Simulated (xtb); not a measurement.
Geometry relaxation of C$_{4}$H$_{7}$S (charge −1) (part 1 of 2)

System: C$_{4}$H$_{7}$S, charge −1.
Method: GFN1-xTB, GBSA solvent dmso (xtb 6.7.1).

The geometry was optimised with GFN1-xTB.

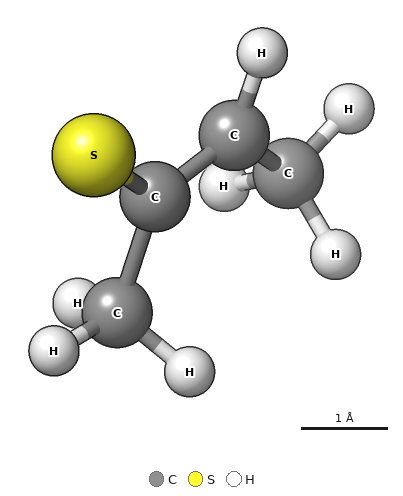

*The starting structure (ball-and-stick view, seen at a tilt).*

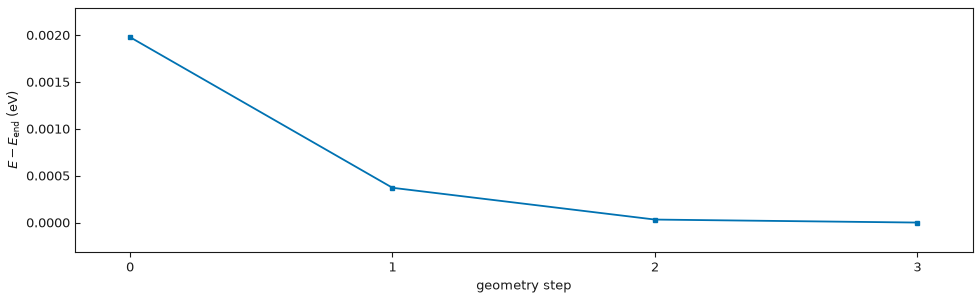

*Progress of the relaxation, step by step (steps are counted from 0).*

S5 moves most after the best rigid fit: 0.012 Å. By element the largest moves are S 0.012 Å, H 0.008 Å, C 0.005 Å. Distances before and after: C3–S5 1.701 → 1.710 Å. The energy falls by 0.002 eV in 3 geometry steps. (Atoms are counted from 1 in the order of the input.)

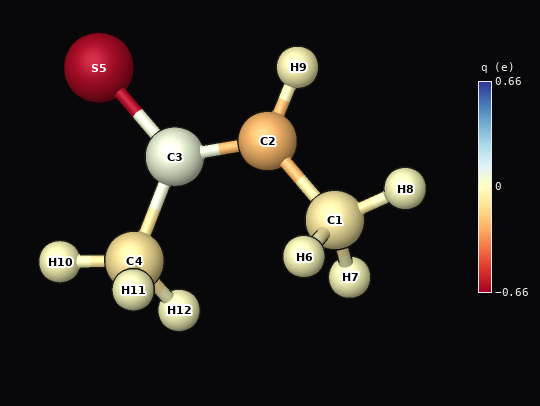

*Mulliken charges, as the colour of each atom (ball-and-stick view, seen at a tilt; atoms are numbered from 1 in the order of the input).*

By element: C −0.23 to +0.06, S −0.63 and H −0.02 to 0.00 e.

The input that produced these results follows, with the program's output.

**The input (geom.xyz)**
```
12

C     -1.20863    -0.70144     0.73700
C     -0.22818     0.43814     0.94295
C      0.74614     0.79797     0.05952
C      0.87008     0.00161    -1.23942
S      1.85159     2.07293     0.27648
H     -1.82855    -0.55912    -0.15961
H     -0.70172    -1.67066     0.62719
H     -1.88538    -0.78095     1.59386
H     -0.33316     0.99146     1.87142
H      1.68838     0.40821    -1.83668
H     -0.05037     0.05747    -1.83163
H      1.07980    -1.05561    -1.04107
```

**File .CHRG**
```
-1
```

**File .UHF**
```
0
```

**File detailed.inp**
```
$gbsa
   gbsagrid=tight
$end
```

Launch command:
```bash
xtb geom.xyz --gfn 1 -I detailed.inp -o --gbsa dmso > geom.out
```

**Log**
```
* xtb version 6.7.1
   ID    Z sym.   atoms
    1    6 C      1-4
    2   16 S      5
    3    1 H      6-12

           -------------------------------------------------
          |                Calculation Setup                |
           -------------------------------------------------

          program call               : xtb geom.xyz --gfn 1 -I detailed.inp -o --gbsa dmso
          coordinate file            : geom.xyz
          omp threads                :                     1

           -------------------------------------------------
          |                 G F N 1 - x T B                 |
           -------------------------------------------------

      * Hamiltonian:
        H0-scaling (s, p, d)           1.850000    2.250000    2.000000
        zeta-weighting                 0.000000
      * Dispersion:
        s8                             2.400000
        a1                             0.630000
        a2                             5.000000
        s9                             0.000000
      * Repulsion:
        kExp                           1.500000
        rExp                           1.000000
      * Coulomb:
        alpha                          2.000000
        third order                    atomic
        anisotropic                    false
      * Halogen bond correction:
        rad-scale                      1.300000
        damping                        0.440000

      * Solvation model:               GBSA
        Solvent                        dmso
        Parameter file                 internal GFN1-xTB/GBSA
        Dielectric constant                4.7200E+01
        Reference state                gsolv [1 M gas/solution]
        Free energy shift                  4.2202E-03 Eh       2.6482E+00 kcal/mol
        Temperature                        2.9815E+02 K
        Density                            1.1000E+00 kg/L
        Solvent mass                       7.8130E+01 g/mol
        Interaction kernel             Still
        Born radius scaling (c1)           1.4775E+00
        Born radii integrator          GBOBC
        Born offset                        1.6583E-02 a0       3.1337E-02 AA
        H-bond correction              true
        Ion screening                  false
        Surface tension                    1.0000E-05 Eh       1.5569E+01 dyn/cm
        Grid points                               974 per atom

          ...................................................
          :                      SETUP                      :
          :.................................................:
          :  # basis functions                  40          :
          :  # atomic orbitals                  39          :
          :  # shells                           25          :
          :  # electrons                        30          :
          :  # halogen bonds                     0          :
          :  max. iterations                   250          :
          :  Hamiltonian                  GFN1-xTB          :
          :  restarted?                      false          :
          :  GBSA solvation                   true          :
          :  PC potential                    false          :
          :  electronic temp.          300.0000000     K    :
          :  accuracy                    1.0000000          :
          :  -> integral cutoff          0.2500000E+02      :
          :  -> integral neglect         0.1000000E-07      :
          :  -> SCF convergence          0.1000000E-05 Eh   :
          :  -> wf. convergence          0.2000000E-04 e    :
          :  Broyden damping             0.4000000          :
          :  net charge                         -1          :
          :  unpaired electrons                  0          :
          ...................................................

 iter      E             dE          RMSdq      gap      omega  full diag
   1    -16.3546558 -0.163547E+02  0.833E+00    3.91       0.0  T
   2    -16.3765550 -0.218992E-01  0.505E+00    3.35       1.0  T
   3    -16.3770497 -0.494681E-03  0.673E-01    3.37       1.0  T
   4    -16.3778750 -0.825326E-03  0.117E-01    3.36       1.0  T
   5    -16.3779293 -0.542381E-04  0.175E-02    3.37       1.6  T
   6    -16.3779299 -0.617758E-06  0.604E-03    3.37       4.8  T
   7    -16.3779300 -0.618920E-07  0.472E-04    3.37      61.1  T
   8    -16.3779300 -0.170353E-09  0.187E-04    3.37     154.1  T
   9    -16.3779300 -0.150187E-09  0.315E-05    3.37     916.7  T

   *** convergence criteria satisfied after 9 iterations ***

         #    Occupation            Energy/Eh            Energy/eV
      -------------------------------------------------------------
         1        2.0000           -0.7136036             -19.4181
       ...           ...                  ...                  ...
         9        2.0000           -0.4763025             -12.9608
        10        2.0000           -0.4727649             -12.8646
        11        2.0000           -0.4294273             -11.6853
        12        2.0000           -0.3938254             -10.7165
        13        2.0000           -0.3771555             -10.2629
        14        2.0000           -0.2871526              -7.8138
        15        2.0000           -0.2868706              -7.8061 (HOMO)
        16                         -0.1631789              -4.4403 (LUMO)
        17                         -0.1102926              -3.0012
        18                         -0.0922683              -2.5107
        19                         -0.0557398              -1.5168
        20                         -0.0522763              -1.4225
       ...                                ...                  ...
        39                          0.6025439              16.3961
      -------------------------------------------------------------
                  HL-Gap            0.1236917 Eh            3.3658 eV
             Fermi-level           -0.2250247 Eh           -6.1232 eV

 SCC (total)                   0 d,  0 h,  0 min,  0.014 sec
 SCC setup                      ...        0 min,  0.001 sec (  6.093%)
 Dispersion                     ...        0 min,  0.000 sec (  0.270%)
 classical contributions        ...        0 min,  0.000 sec (  0.132%)
 integral evaluation            ...        0 min,  0.003 sec ( 24.323%)
 iterations                     ...        0 min,  0.003 sec ( 24.169%)
 molecular gradient             ...        0 min,  0.006 sec ( 43.751%)
 printout                       ...        0 min,  0.000 sec (  1.178%)

         :::::::::::::::::::::::::::::::::::::::::::::::::::::
         ::                     SUMMARY                     ::
         :::::::::::::::::::::::::::::::::::::::::::::::::::::
         :: total energy             -16.190141606193 Eh    ::
         :: total w/o Gsasa/hb       -16.185004942492 Eh    ::
         :: gradient norm              0.008336052483 Eh/a0 ::
         :: HOMO-LUMO gap              3.365821294127 eV    ::
         ::.................................................::
         :: SCC energy               -16.377929958148 Eh    ::
         :: -> electrostatic           0.142102917961 Eh    ::
         :: -> Gsolv                  -0.090476820904 Eh    ::
         ::    -> Gelec               -0.085340157202 Eh    ::
         ::    -> Gsasa               -0.009278740768 Eh    ::
         ::    -> Ghb                 -0.000078110195 Eh    ::
         ::    -> Gshift               0.004220187262 Eh    ::
         :: repulsion energy           0.192236890478 Eh    ::
         :: dispersion energy         -0.004448538524 Eh    ::
         :: halogen bond corr.         0.000000000000 Eh    ::
         :: add. restraining           0.000000000000 Eh    ::
         :: total charge              -1.000000000000 e     ::
         :::::::::::::::::::::::::::::::::::::::::::::::::::::

      -----------------------------------------------------------
     |                   =====================                   |
     |                        A N C O P T                        |
     |                   =====================                   |
     |               Approximate Normal Coordinate               |
     |                Rational Function Optimizer                |
      -----------------------------------------------------------
      -----------------------------------------------------------
     |                   =====================                   |
     |                        A N C O P T                        |
     |                   =====================                   |
     |               Approximate Normal Coordinate               |
     |                Rational Function Optimizer                |
      -----------------------------------------------------------

          ...................................................
          :                      SETUP                      :
          :.................................................:
          :   optimization level            normal          :
          :   max. optcycles                   200          :
          :   ANC micro-cycles                  20          :
          :   degrees of freedom                30          :
          :.................................................:
          :   RF solver                   davidson          :
          :   write xtbopt.log                true          :
          :   linear?                        false          :
          :   energy convergence         0.5000000E-05 Eh   :
          :   grad. convergence          0.1000000E-02 Eh/α :
          :   maxmium RF displ.          1.0000000          :
          :   Hlow (freq-cutoff)         0.1000000E-01      :
          :   Hmax (freq-cutoff)         5.0000000          :
          :   S6 in model hess.         20.0000000          :
          ...................................................

generating ANC from exact Hessian ...
Using Lindh-Hessian (1995)
 Shifting diagonal of input Hessian by    6.3195889256738077E-003
 Lowest  eigenvalues of input Hessian
    0.000000    0.000000    0.000000    0.000000    0.000000    0.000000
    0.010000    0.013991    0.014662    0.020424    0.028331    0.041342
    0.049273    0.052946    0.063067    0.077993    0.096044    0.103021
 Highest eigenvalues
    1.079950    1.093278    1.117870    1.238575    1.452772    1.804080

........................................................................
.............................. CYCLE    1 ..............................
........................................................................

 iter      E             dE          RMSdq      gap      omega  full diag
   1    -16.3779300 -0.163779E+02  0.584E-06    3.37       0.0  T
   2    -16.3779300 -0.746070E-13  0.261E-06    3.37   11046.1  T
   3    -16.3779300  0.000000E+00  0.675E-07    3.37   42796.2  T
     SCC iter.                  ...        0 min,  0.002 sec
     gradient                   ...        0 min,  0.006 sec
 * total energy  :   -16.1901416 Eh     change       -0.1843858E-11 Eh
   gradient norm :     0.0083360 Eh/α   predicted     0.0000000E+00 (-100.00%)
   displ. norm   :     0.0253743 α      lambda       -0.8855321E-04
   maximum displ.:     0.0172826 α      in ANC's #8, #3, #6, ...

........................................................................
.............................. CYCLE    2 ..............................
........................................................................

 iter      E             dE          RMSdq      gap      omega  full diag
   1    -16.3791687 -0.163792E+02  0.244E-02    3.37       0.0  T
   2    -16.3791723 -0.359224E-05  0.596E-03    3.36       4.8  T
   3    -16.3791724 -0.650142E-07  0.287E-03    3.36      10.0  T
   4    -16.3791724 -0.751558E-08  0.893E-04    3.36      32.3  T
   5    -16.3791724 -0.133610E-09  0.247E-04    3.36     117.0  T
   6    -16.3791724 -0.743015E-10  0.400E-05    3.36     721.1  T
   7    -16.3791724 -0.267519E-11  0.384E-06    3.36    7513.4  T
     SCC iter.                  ...        0 min,  0.003 sec
     gradient                   ...        0 min,  0.006 sec
 * total energy  :   -16.1902007 Eh     change       -0.5906290E-04 Eh
   gradient norm :     0.0039922 Eh/α   predicted    -0.4430365E-04 ( -24.99%)
   displ. norm   :     0.0106541 α      lambda       -0.2224620E-04
   maximum displ.:     0.0060966 α      in ANC's #8, #3, #6, ...

........................................................................
.............................. CYCLE    3 ..............................
........................................................................

 iter      E             dE          RMSdq      gap      omega  full diag
   1    -16.3796134 -0.163796E+02  0.171E-02    3.36       0.0  T
   2    -16.3796153 -0.189734E-05  0.345E-03    3.36       8.4  T
   3    -16.3796153 -0.349327E-07  0.158E-03    3.36      18.3  T
   4    -16.3796153 -0.360410E-08  0.632E-04    3.36      45.7  T
   5    -16.3796153 -0.127031E-09  0.174E-04    3.36     166.4  T
   6    -16.3796153 -0.262581E-10  0.381E-05    3.36     757.7  T
     SCC iter.                  ...        0 min,  0.002 sec
     gradient                   ...        0 min,  0.006 sec
 * total energy  :   -16.1902131 Eh     change       -0.1247769E-04 Eh
   gradient norm :     0.0011261 Eh/α   predicted    -0.1112421E-04 ( -10.85%)
   displ. norm   :     0.0048927 α      lambda       -0.1636060E-05
   maximum displ.:     0.0036666 α      in ANC's #3, #6, #29, ...

........................................................................
.............................. CYCLE    4 ..............................
........................................................................
```

The xtb run behind this (12 atoms in its input) needed 0.12 s of wall time on one thread of Intel Xeon at 2.7 GHz. The host was shared with other jobs.
